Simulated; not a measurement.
# C$_{2}$H$_{5}$FZn (SMILES C[CH2][Zn][F]): what the fields show

```xyz
9

C    -0.3482    1.0907   -0.0342
C    -0.0459   -0.2758    0.5752
Zn    0.6962   -1.5735   -0.6421
F     1.3727   -2.7585   -1.7490
H    -1.0735    1.0256   -0.8487
H    -0.7655    1.7719    0.7145
H     0.5480    1.5675   -0.4381
H     0.6585   -0.1777    1.4069
H    -0.9537   -0.7165    0.9986
```

Geometry: PBE0-D4/def2-TZVP.

All numbers below come from RKS PBE0-D4/def2-TZVPP.

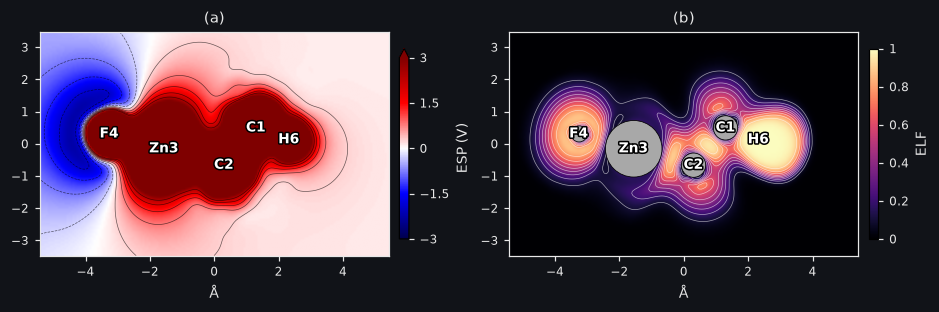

Figure 1. (a) electrostatic potential; (b) ELF on the plane of atoms C2, C1 and H6. Grey discs cover the atomic cores in the ELF map.

> Read the bonding off the picture.

- The plane passes through C, Zn, F and H nuclei.
- C–C (1.53 Å): the ELF peaks at about 0.95 between the atoms (a shared electron pair).
- Zn–F (1.76 Å): the ELF peaks at about 0.80 in the valence shell of F, 0.5 Å from its nucleus, and is about 0.15 at the midpoint.
- C–Zn (1.93 Å): the ELF peaks at about 0.90 in the valence shell of C, 0.7 Å from its nucleus, and is about 0.45 at the midpoint.
- C–H (1.09 Å): the ELF climbs to about 1 towards the hydrogen, as it does in any bond to H; an ordinary covalent bond to hydrogen.
- The ELF also peaks beside F4, away from the bonds: lone-pair regions.
- In this plane, outside the dense part of the molecule, the potential is most negative (−2.2 V) near F4.

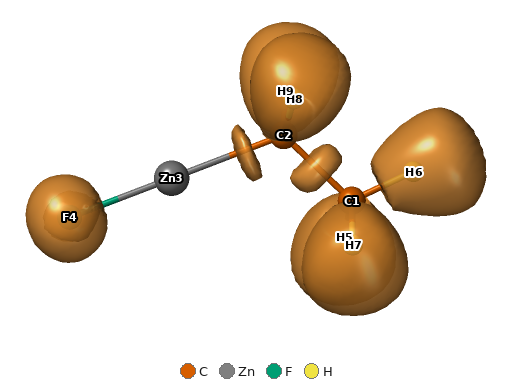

Figure 2. Isosurface of the ELF at 0.8 (orange), seen across its widest extent. Core shells and regions of very low density are left out.

> Where are the electrons localised?

The surface consists of one region between bonded C–C atoms (shared pairs), five regions around hydrogen nuclei, one lobe of the valence shell of C pointing towards Zn (polar bonds) and one region wrapped around F (its valence shell).

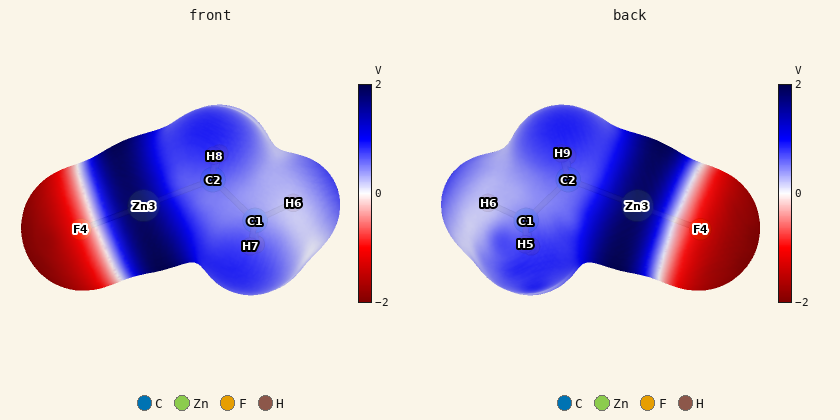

Figure 3. The electrostatic potential painted on the density surface at 0.002 e/bohr³, seen from the front and from behind; the colour scale runs from red (negative) to blue (positive).

> Which sites attract a positive test charge, and which a negative one?

A positive charge is drawn to the negative regions and a negative charge to the positive ones. The most negative region (about −2.0 V) lies over F4, the most positive (about +1.9 V) over Zn3.

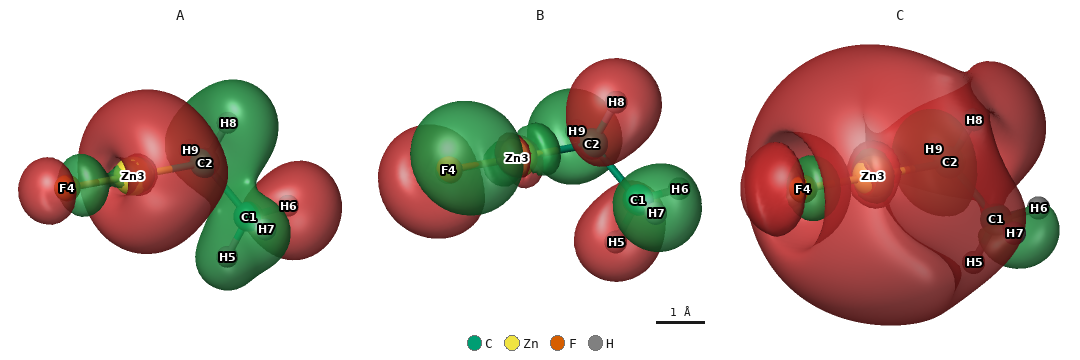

Figure 4. Three frontier orbitals at ±0.05 Å⁻³ᐟ² (green and red are the two phases), in no order.

> Which picture is the HOMO−1, the HOMO and the LUMO?

B is the HOMO−1 (−9.72 eV). Its weight (Hirshfeld) is mainly on F4 (about 65 %), Zn3 (about 10 %) and C2 (about 5 %). A is the HOMO (−8.06 eV). Its weight (Hirshfeld) is mainly on C2 (about 35 %), Zn3 (about 30 %), C1 (about 10 %) and H6 (about 5 %). C is the LUMO (−0.49 eV). Its weight (Hirshfeld) is mainly on Zn3 (about 60 %), C2 (about 15 %) and F4 (about 10 %).

> What is the HOMO–LUMO gap?

7.57 eV between the orbital energies.

A run of the PBE0-D4/def2-TZVPP single point behind this (9 atoms in its input) took 2.8 s of wall time on 4 threads of Arm Neoverse V1. The command was `dft run in.yaml --threads 4 --pin off --events-out ev --progress --plain --max-ram 10444MiB`. The host was shared, and the program was a development build.
